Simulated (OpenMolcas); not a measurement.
# NiN2H6I2 (trans-NiI2(NH3)2): a chain of runs

Wanted: a series of 10 runs (ROHF/ANO-RCC-MB, CASSCF(8,5)/ANO-RCC-VDZ, CASPT2[IPEA 0](8,5)/ANO-RCC-VDZ, PC-NEVPT2(8,5)/ANO-RCC-VDZ, MC-PDFT[ftBLYP](8,5)/ANO-RCC-VDZ, SC-NEVPT2(8,5)/ANO-RCC-VDZ) of H6I2N2Ni. 

The calculation is run with OpenMolcas 26.06.

1 further run of the same task is left out (it didn't finish).

### Step 1. Starting point

NiN2H6I2 has 11 atoms, charge 0, and is taken as a triplet. As SMILES, `[NH3]->[Ni](<-[NH3])([I])[I]`. The shape comes from GFN2-xTB, which is rough for such elements, and wasn't checked as a minimum.

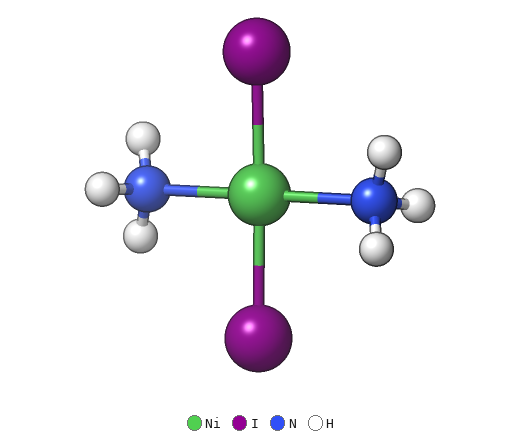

Viewed from a chosen angle; nickel green, iodine purple, nitrogen blue, hydrogen white.

### Step 2. A single-point energy at ROHF/ANO-RCC-MB (DKH2) (run 1)

The input, step1.input:

```
* H6I2N2Ni Hartree-Fock
&GATEWAY
XBAS
Ni.ANO-RCC-MB
I.ANO-RCC-MB
N.ANO-RCC-MB
H.ANO-RCC-MB
End of Basis
ZMAT
Ni1
I2 1 2.455615
N3 1 2.255854 2 89.97933
H4 3 1.020189 1 106.86354 2 -85.11352
H5 3 1.019058 4 107.98138 1 121.16278
H6 3 1.018758 5 109.05506 4 -117.00386
I7 1 2.458097 3 90.03858 6 -149.66166
N8 1 2.255932 2 90.50889 6 166.76989
H9 8 1.019741 1 107.58782 2 -99.91956
H10 8 1.018921 9 107.83594 1 120.11149
H11 8 1.018726 10 108.99225 9 -117.29741
End of ZMAT
&SEWARD
RELATIVISTIC=R02E00
&SCF
UHF
SPIN=3
PRORBITALS=1 1
&RASSCF
FILEORB=$Project.UnaOrb
SPIN=3
NACTEL=2 0 0
INACTIVE=76
RAS2=2
OUTORBITALS=Canonical
ORBLISTING=NoCore
```

Started as:

```console
$ export MOLCAS_MEM=1860
$ pymolcas step1.input > step1.log
```

Standard output:

```text
--- Start Module: gateway ---
[...]
--- Stop Module: gateway /rc=_RC_ALL_IS_WELL_ ---
[...]
      Basis functions           88
[...]
--- Start Module: scf ---
[...]
       Convergence after  30 Iterations
[...]
::    Total SCF energy                             -15853.1855080995
[...]
      Total spin, S                                     1.0002111359
[...]
--- Stop Module: scf /rc=_RC_ALL_IS_WELL_ ---
[...]
--- Start Module: rasscf ---
[...]
      Number of active orbitals                  2
[...]
      Spin quantum number                      1.0
[...]
      Active orbitals                            2
[...]
      Number of CSFs                             1
[...]
      Number of root(s) required                 1
[...]
      Convergence after  7 iterations
[...]
      printout of CI-coefficients larger than  0.05 for root  1
      energy=  -15853.185342
      conf/sym  11     Coeff  Weight
             1  uu   1.00000 1.00000
      Natural orbitals and occupation numbers for root  1
      sym 1:   1.000000   1.000000
      ************************************************************************************************************************
      *                                                    Final results                                                     *
[...]
::    RASSCF root number  1 Total energy: -15853.18534195
[...]
      Total electronic charge=  154.000000
      Total            charge=   -0.000000
[...]
      Dipole Moment (debye):
      Origin of the operator (angstrom)=   -0.0002    0.0387   -0.0009
                   X=  9.5910E-03               Y= -4.7242E-01               Z= -4.8487E-02           Total=  4.7500E-01
      Quadrupole Moment (debye*angstrom):
[...]
--- Stop Module: rasscf /rc=_RC_ALL_IS_WELL_ ---
[...]
```

Wall time 45 s (1 thread of Arm Neoverse V2, shared host); peak memory 0.5 GiB.

### Step 3. The vertical excitations at CASSCF(8,5)/ANO-RCC-VDZ (DKH2, RICD fitting, 10 states averaged) (run 2)

The input, step2.input:

```
&gateway
  xbas
  Ni.ANO-RCC-MB
  I.ANO-RCC-MB
  N.ANO-RCC-MB
  H.ANO-RCC-MB
  End of Basis
  zmat
  Ni1
  I2 1 2.455615
  N3 1 2.255854 2 89.97933
  H4 3 1.020189 1 106.86354 2 -85.11352
  H5 3 1.019058 4 107.98138 1 121.16278
  H6 3 1.018758 5 109.05506 4 -117.00386
  I7 1 2.458097 3 90.03858 6 -149.66166
  N8 1 2.255932 2 90.50889 6 166.76989
  H9 8 1.019741 1 107.58782 2 -99.91956
  H10 8 1.018921 9 107.83594 1 120.11149
  H11 8 1.018726 10 108.99225 9 -117.29741
  End of ZMAT

&seward
  relativistic=R02E00

&rasscf
  fileorb=$CurrDir/step1.RasOrb
  alter=3
  1 62 74
  1 63 75
  1 64 76
  spin=3
  nactel=8 0 0
  inactive=73
  ras2=5
  ciroot=10 10 1
  orblisting=Nothing
>>> COPY $Project.RunFile RUNFIL1
>>> COPY $Project.RasOrb INPORB

&gateway
  xbas
  Ni.ANO-RCC-VDZ
  I.ANO-RCC-VDZ
  N.ANO-RCC-VDZ
  H.ANO-RCC-VDZ
  End of Basis
  zmat
  Ni1
  I2 1 2.455615
  N3 1 2.255854 2 89.97933
  H4 3 1.020189 1 106.86354 2 -85.11352
  H5 3 1.019058 4 107.98138 1 121.16278
  H6 3 1.018758 5 109.05506 4 -117.00386
  I7 1 2.458097 3 90.03858 6 -149.66166
  N8 1 2.255932 2 90.50889 6 166.76989
  H9 8 1.019741 1 107.58782 2 -99.91956
  H10 8 1.018921 9 107.83594 1 120.11149
  H11 8 1.018726 10 108.99225 9 -117.29741
  End of ZMAT
  ricd

&seward
  relativistic=R02E00
>>> COPY $Project.RunFile RUNFIL2

&expbas

&rasscf
  fileorb=$Project.ExpOrb
  spin=3
  nactel=8 0 0
  inactive=73
  ras2=5
  ciroot=10 10 1
  orblisting=NoCore
```

Started as:

```console
$ export MOLCAS_MEM=1860
$ pymolcas step2.input > step2.log
```

Standard output:

```text
--- Start Module: gateway ---
[...]
      Basis functions           88
[...]
      Number of active orbitals                  5
[...]
      Spin quantum number                      1.0
[...]
      Active orbitals                            5
[...]
      Number of CSFs                            10
[...]
      Number of root(s) required                10
[...]
      Convergence after 15 iterations
[...]
      printout of CI-coefficients larger than  0.05 for root  1
      energy=  -15853.186886
      conf/sym  11111     Coeff  Weight
             1  222uu  -0.07881 0.00621
             2  22u2u  -0.80587 0.64943
             3  22uu2  -0.47074 0.22160
             6  2uu22  -0.11539 0.01332
             7  u222u  -0.06586 0.00434
             8  u22u2  -0.07301 0.00533
[...]
      Natural orbitals and occupation numbers for root  1
      sym 1:   1.999991   2.000000   1.000009   1.999991   1.000009
      Natural orbitals and occupation numbers for root  2
      sym 1:   1.986612   1.986612   2.000000   1.013388   1.013388
      Natural orbitals and occupation numbers for root  3
      sym 1:   2.000000   1.051917   1.948083   1.948083   1.051917
[...]
::    RASSCF root number  1 Total energy: -15853.18688555
::    RASSCF root number  2 Total energy: -15853.18533704
[...]
      Basis functions          119
[...]
--- Start Module: expbas ---
[...]
      Convergence after 18 iterations
[...]
      Natural orbitals and occupation numbers for root  7
      sym 1:   1.905471   1.905471   1.094529   1.094529   2.000000
      Natural orbitals and occupation numbers for root  8
      sym 1:   1.532840   2.000000   1.532840   1.467160   1.467160
      Natural orbitals and occupation numbers for root  9
      sym 1:   2.000000   1.211660   1.211660   1.788340   1.788340
      Natural orbitals and occupation numbers for root 10
      sym 1:   1.167906   1.832094   1.167906   1.832094   2.000000
      ************************************************************************************************************************
      *                                                    Final results                                                     *
[...]
::    RASSCF root number  7 Total energy: -15853.33814387
::    RASSCF root number  8 Total energy: -15853.28259626
::    RASSCF root number  9 Total energy: -15853.25898124
::    RASSCF root number 10 Total energy: -15853.25194668
[...]
      Dipole Moment (debye):
      Origin of the operator (angstrom)=   -0.0002    0.0387   -0.0009
                   X=  9.7255E-03               Y= -4.7221E-01               Z= -5.0234E-02           Total=  4.7497E-01
      Quadrupole Moment (debye*angstrom):
[...]
```

Wall time 78 s (1 thread of Arm Neoverse V2, shared host); peak memory 0.49 GiB.

The roots found:

```
excited state  energy (eV)
            1        0.029
            2        0.119
            3        0.549
            4        0.848
            5        0.916
            6        0.923
            7        2.435
            8        3.077
            9        3.269
```

Runs 3 to 6 aren't shown in full; the table further down has their settings and results.

### Step 4. The singlet: a single-point energy at CASPT2[IPEA 0](8,5)/ANO-RCC-VDZ (DKH2, RICD fitting, ipea shift 0 Eh, pt2 variant SS) (run 7)

The input, step7.inp:

```
&GATEWAY
XBAS
Ni.ANO-RCC-VDZ
I.ANO-RCC-VDZ
N.ANO-RCC-VDZ
H.ANO-RCC-VDZ
End of Basis
ZMAT
Ni1
I2 1 2.455615
N3 1 2.255854 2 89.97933
H4 3 1.020189 1 106.86354 2 -85.11352
H5 3 1.019058 4 107.98138 1 121.16278
H6 3 1.018758 5 109.05506 4 -117.00386
I7 1 2.458097 3 90.03858 6 -149.66166
N8 1 2.255932 2 90.50889 6 166.76989
H9 8 1.019741 1 107.58782 2 -99.91956
H10 8 1.018921 9 107.83594 1 120.11149
H11 8 1.018726 10 108.99225 9 -117.29741
End of ZMAT
RICD
&SEWARD
Relativistic
R02E00
&RASSCF
FileOrb
$CurrDir/step2.RasOrb
Spin
1
Nactel
8 0 0
Inactive
73
Ras2
5
OrbListing
NoCore
&CASPT2
IPEA
0
Imaginary
0.1
```

Started as:

```console
$ export MOLCAS_MEM=1860
$ pymolcas step7.inp > step7.log
```

Standard output:

```text
--- Start Module: gateway ---
[...]
--- Stop Module: gateway /rc=_RC_ALL_IS_WELL_ ---
[...]
      Basis functions          119
[...]
--- Start Module: rasscf ---
[...]
      Number of active orbitals                  5
[...]
      Spin quantum number                      0.0
[...]
      Active orbitals                            5
[...]
      Number of CSFs                            15
[...]
      Number of root(s) required                 1
[...]
      Convergence after 18 iterations
[...]
      printout of CI-coefficients larger than  0.05 for root  1
      energy=  -15853.323530
      conf/sym  11111     Coeff  Weight
             1  22220  -0.92797 0.86113
             4  22202  -0.07149 0.00511
             6  22022   0.25511 0.06508
            13  20222   0.16468 0.02712
            15  02222   0.20385 0.04155
      Natural orbitals and occupation numbers for root  1
      sym 1:   1.916891   1.945758   1.869839   1.989778   0.277735
      ************************************************************************************************************************
      *                                                    Final results                                                     *
[...]
::    RASSCF root number  1 Total energy: -15853.32353010
[...]
      Total electronic charge=  154.000000
      Total            charge=   -0.000000
[...]
      Dipole Moment (debye):
      Origin of the operator (angstrom)=   -0.0002    0.0387   -0.0009
                   X=  1.0813E-02               Y= -4.6160E-01               Z= -5.6379E-02           Total=  4.6516E-01
      Quadrupole Moment (debye*angstrom):
[...]
--- Stop Module: rasscf /rc=_RC_ALL_IS_WELL_ ---
[...]
--- Start Module: caspt2 ---
[...]
      E2 (Variational):          -0.6620676035
      Total energy:          -15853.9855977057
[...]
      Reference weight:           0.83531
[...]
::    CASPT2 Root  1     Total energy: -15853.98559771
[...]
--- Stop Module: caspt2 /rc=_RC_ALL_IS_WELL_ ---
[...]
```

It took 37 s on 1 thread of Arm Neoverse V2, shared host; peak memory 0.35 GiB.

Runs 8 to 9 aren't shown in full; the table further down has their settings and results.

### Step 5. A single-point energy at SC-NEVPT2(8,5)/ANO-RCC-VDZ (DKH2, RICD fitting, pt2 variant SC-NEVPT2) (run 10)

The input, step10.inp:

```
* H6I2N2Ni NEVPT2

&GATEWAY
  XBAS
  Ni.ANO-RCC-VDZ
  I.ANO-RCC-VDZ
  N.ANO-RCC-VDZ
  H.ANO-RCC-VDZ
  End of Basis
  ZMAT
  Ni1
  I2 1 2.455615
  N3 1 2.255854 2 89.97933
  H4 3 1.020189 1 106.86354 2 -85.11352
  H5 3 1.019058 4 107.98138 1 121.16278
  H6 3 1.018758 5 109.05506 4 -117.00386
  I7 1 2.458097 3 90.03858 6 -149.66166
  N8 1 2.255932 2 90.50889 6 166.76989
  H9 8 1.019741 1 107.58782 2 -99.91956
  H10 8 1.018921 9 107.83594 1 120.11149
  H11 8 1.018726 10 108.99225 9 -117.29741
  End of ZMAT
  RICD

&SEWARD
  Relativistic=R02E00

&RASSCF
  FileOrb=$CurrDir/step2.RasOrb
  Spin=3
  Nactel=8 0 0
  Inactive=73
  Ras2=5
  OrbListing=NoCore

&CASPT2
  SC-NEVPT2
```

Started as:

```console
$ export MOLCAS_MEM=1860
$ pymolcas step10.inp > step10.log
```

Standard output:

```text
--- Start Module: gateway ---
[...]
--- Stop Module: gateway /rc=_RC_ALL_IS_WELL_ ---
[...]
      Basis functions          119
[...]
--- Start Module: rasscf ---
[...]
      Number of active orbitals                  5
[...]
      Spin quantum number                      1.0
[...]
      Active orbitals                            5
[...]
      Number of CSFs                            10
[...]
      Number of root(s) required                 1
[...]
      Convergence after 11 iterations
[...]
      printout of CI-coefficients larger than  0.05 for root  1
      energy=  -15853.373200
      conf/sym  11111     Coeff  Weight
             2  22u2u  -0.99999 0.99998
      Natural orbitals and occupation numbers for root  1
      sym 1:   1.999983   2.000000   1.000017   1.999983   1.000017
      ************************************************************************************************************************
      *                                                    Final results                                                     *
[...]
::    RASSCF root number  1 Total energy: -15853.37319961
[...]
      Total electronic charge=  154.000000
      Total            charge=   -0.000000
[...]
      Dipole Moment (debye):
      Origin of the operator (angstrom)=   -0.0002    0.0387   -0.0009
                   X=  1.0613E-02               Y= -4.7601E-01               Z= -5.3554E-02           Total=  4.7913E-01
      Quadrupole Moment (debye*angstrom):
[...]
--- Stop Module: rasscf /rc=_RC_ALL_IS_WELL_ ---
[...]
--- Start Module: caspt2 ---
[...]
      E2 (Variational):          -0.5969607379
[...]
      E2 (Variational):          -0.5969334836
      Total energy:          -15853.9701330915
[...]
      Reference weight:           0.85677
[...]
::    SC-NEVPT2 Root  1     Total energy: -15853.97013309
[...]
--- Stop Module: caspt2 /rc=_RC_ALL_IS_WELL_ ---
[...]
```

Wall time 31 s (1 thread of Arm Neoverse V2, shared host); peak memory 0.35 GiB.

### Step 6. Overview of the runs

```
run                                                                                                                         level  integral approximation       task     partner    energy (Eh)  dipole moment (D) of the reference  wall time
  1                                                                                                        ROHF/ANO-RCC-MB (DKH2)                    none     energy        base  -15853.185342                                0.47       45 s
  2                                                              CASSCF(8,5)/ANO-RCC-VDZ (DKH2, RICD fitting, 10 states averaged)                    RICD    excited        base  -15853.372065                                0.47       78 s
  3     CASSCF(8,5)/ANO-RCC-VDZ (DKH2, RICD fitting, multiplet size 3, 10 states averaged, second multiplicity 1, second roots 5)                    RICD  magnetism        base  -15853.372065                                   –       43 s
  4  CASPT2[IPEA 0](8,5)/ANO-RCC-VDZ (DKH2, RICD fitting, ipea shift 0 Eh, multiplet size 3, pt2 variant XMS, 10 states averaged)                    RICD  magnetism        base  -15854.017545                                   –       99 s
  5                                 PC-NEVPT2(8,5)/ANO-RCC-VDZ (DKH2, RICD fitting, pt2 variant QD-PC-NEVPT2, 10 states averaged)                    RICD    excited        base  -15853.973600                                0.47       56 s
  6                                                     MC-PDFT[ftBLYP](8,5)/ANO-RCC-VDZ (DKH2, RICD fitting, 10 states averaged)                    RICD    excited        base  -15863.510034                                0.47       58 s
  7                                         CASPT2[IPEA 0](8,5)/ANO-RCC-VDZ (DKH2, RICD fitting, ipea shift 0 Eh, pt2 variant SS)                    RICD     energy  other spin  -15853.985598                                0.47       37 s
  8                                                        SC-NEVPT2(8,5)/ANO-RCC-VDZ (DKH2, RICD fitting, pt2 variant SC-NEVPT2)                    RICD     energy  other spin  -15853.956436                                0.47       36 s
  9                                         CASPT2[IPEA 0](8,5)/ANO-RCC-VDZ (DKH2, RICD fitting, ipea shift 0 Eh, pt2 variant SS)                    RICD     energy        base  -15854.006193                                0.48       32 s
 10                                                        SC-NEVPT2(8,5)/ANO-RCC-VDZ (DKH2, RICD fitting, pt2 variant SC-NEVPT2)                    RICD     energy        base  -15853.970133                                0.48       31 s
```

### Step 7. Summary of results

| quantity | value |
| --- | --- |
| run 10, SC-NEVPT2(8,5)/ANO-RCC-VDZ: total energy | -15853.97013 Eh |
| run 10, SC-NEVPT2(8,5)/ANO-RCC-VDZ: dipole moment (CASSCF density) | 0.48 D |
| vertical energy of the singlet above the triplet, CASPT2[IPEA 0](8,5)/ANO-RCC-VDZ | 0.560 eV |
| vertical energy of the singlet above the triplet, SC-NEVPT2(8,5)/ANO-RCC-VDZ | 0.373 eV |

At CASPT2[IPEA 0](8,5)/ANO-RCC-VDZ: at this shape the singlet lies 0.56 eV (54.1 kJ/mol) above the triplet. At SC-NEVPT2(8,5)/ANO-RCC-VDZ: at this shape the singlet lies 0.37 eV (8.6 kcal/mol) above the triplet. In run 1 the basis is minimal, so the values are rough. All runs together took 8.6 min, the longest 99 s.
